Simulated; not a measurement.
# Mn on the C site in C: how the atoms around it move

Mn on the C site in C, a crystal with space group Fd3̄m: charge state −1, in a supercell of 128 atoms whose total spin moment was set to 2 μB. The atoms were relaxed with PBEsol.

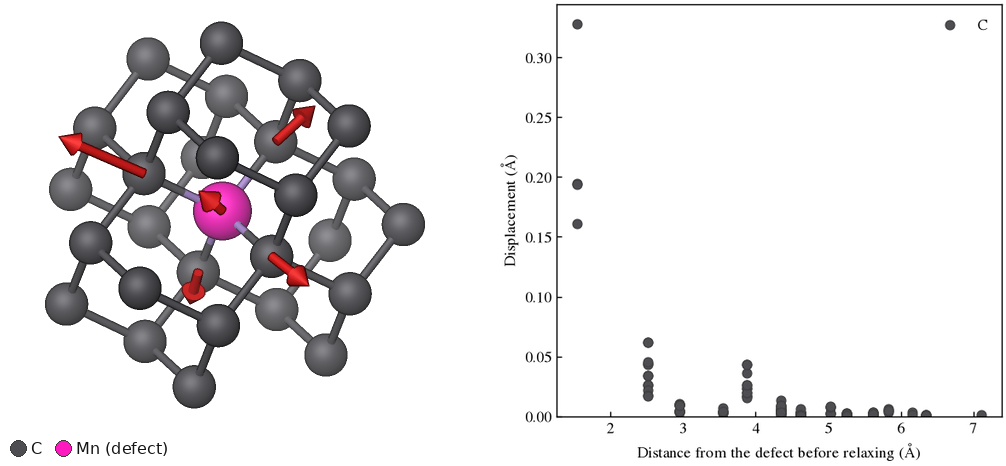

Left: the surroundings of the defect before relaxing, with arrows 5 times as long as the displacements. Right: how far each other atom moves.

The nearest neighbours of the Mn atom are four C. Their distance from it grows from 1.54 to 1.76 Å on average. Mn itself leaves the site's centre by 0.13 Å. The largest displacement of another atom is 0.33 Å; beyond 5.0 Å, half the shortest distance between a defect and its periodic image, no atom moves by more than 0.01 Å.

Run time: 9.6 min on 4 threads of Arm Neoverse V1, shared host (relaxation of atoms, PBEsol, spin-polarised, MnC127, 128 atoms, charge -1, k-mesh 1×1×1, cutoff 420 eV).
